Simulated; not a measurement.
# AlN in GaN: predicting the transmission of holes through a thicker layer

Set-up. Plane waves with PAW datasets, PBEsol. A layer of AlN (zinc blende 111) is set into GaN (zinc blende 111), which serves as both leads, on a net of side 3.217 Å (strains of 0.0 and +3.4 % against typed lattice constants near PBE's; against this functional's own they differ, even in sign), with spacings from relaxations of each crystal; the joins are as laid, not relaxed. T is the transmission of one spin for holes 0.15 eV into the lead's valence band (from the first grid energy with a channel), at the zone centre across the current, summed over the channels open there; d is the cell's length less the lead's stretch. The valence offset, layer less lead, is −0.75 eV between the band edges, whatever their valley.

What is known so far:

| stack (planes) | d (Å) | T |
| --- | --- | --- |
| GaN 14 / AlN 2 | 2.51 | 0.833 |
| GaN 14 / AlN 4 | 5.00 | 0.429 |
| GaN 14 / AlN 8 | 9.99 | 0.0868 |

**Question.** A further stack, GaN 14 / AlN 10, has d = 12.48 Å. Fit T ∝ exp(−βd) to the rows shown and predict its T.

A: Take y = ln T: −0.18, −0.85 and −2.44. The means are d = 5.83 Å and y = −1.16; Σ(Δd Δy) = −8.85 and Σ(Δd)² = 29.02, so the slope is −0.305 Å⁻¹ (β = 0.305 Å⁻¹). At d = 12.48 Å, y = −1.16 − 0.305 × 6.65 = −3.18, or T = 0.0414.

**The withheld run.** The run gave T = 0.0356. The prediction is 1.16 times that, too high by 16 %.

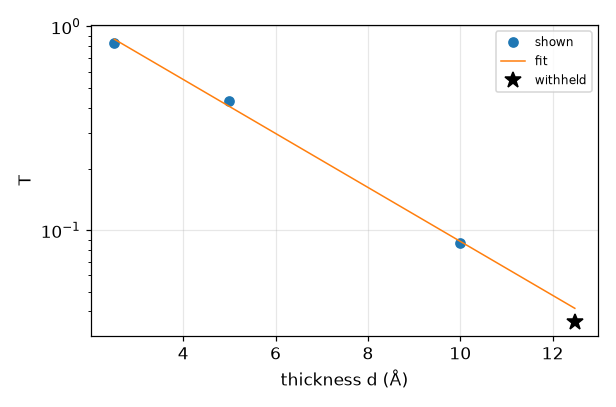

Fit and withheld run.

**Limits.** The energy is tied to a grid of 0.06 eV, and to each cell's own Fermi level, so its depth in the band drifts by up to a step between stacks, which bends ln T. Semilocal functionals make gaps too small, often by an eV or more, which enters masses, offsets and β. No spin-orbit coupling. Series are chosen for lead steps under 40 meV (30 for wells), a barrier that blocks and a steady trend in the rows shown; the data set holds 236 series of this kind, and not all pass.

Measured cost of this study's runs, whether or not they are used above (PBEsol, cutoff 420 eV), all on 4 threads of Arm Neoverse V1, shared host:

| run | formula | atoms | k-mesh | wall time |
| --- | --- | --- | --- | --- |
| cell relaxation | AlN | 6 | 8×8×4 | 5.3 s |
| SCF and bands | AlN | 6 | 12×12×4 | 5.7 s |
| cell relaxation | GaN | 6 | 8×8×4 | 11 s |
| SCF and bands | GaN | 6 | 12×12×4 | 8.7 s |
| SCF and transmission | Al7GaN8 | 16 | 12×12×1 | 15 s |
| SCF and transmission | Al7Ga2N9 | 18 | 12×12×1 | 11 s |
| SCF and transmission | Al7Ga4N11 | 22 | 12×12×1 | 37 s |
| SCF, transmission and DOS | Al7Ga5N12 | 24 | 12×12×1 | 25 s |
